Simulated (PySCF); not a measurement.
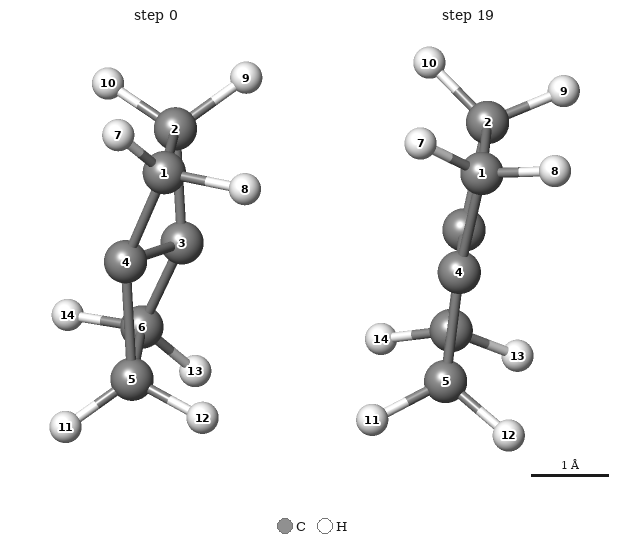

The structure of C6H8 before (left) and after (right) a relaxation, at one scale.

Style: ball-and-stick. Shown from a free direction.

The start comes from MMFF94s. Its atoms were then displaced at random by about 0.03 Å.

Theory: PBE0-D3(BJ)/def2-SVP geometry optimisation, gas phase (PySCF). 

**What changed between the two?**

C3 moves most after the best rigid fit: 0.43 Å. By element the largest moves are C 0.43 Å, H 0.34 Å. Among the contacts that change: C4–C5 1.619 → 1.521 Å, C1–H8 1.188 → 1.103 Å, C3–C4 1.400 → 1.321 Å, C1–H7 1.027 → 1.103 Å. Bond angles that change, for instance: C2–C3–C6 149.2° → 168.8°, C1–C4–C5 153.5° → 168.7°, C3–C4–C5 82.4° → 95.1°. Among other motions, torsion angles change about C5–C6 by about 30°, C1–C2 by about 30°. After 19 geometry steps the energy has fallen by 2.184 eV.

The PBE0-D3(BJ)/def2-SVP geometry optimisation behind this (14 atoms in its input) took 1.9 min on one thread of Arm Neoverse V1, with a peak memory of 0.48 GiB. The host was shared with other jobs, which can slow a run.
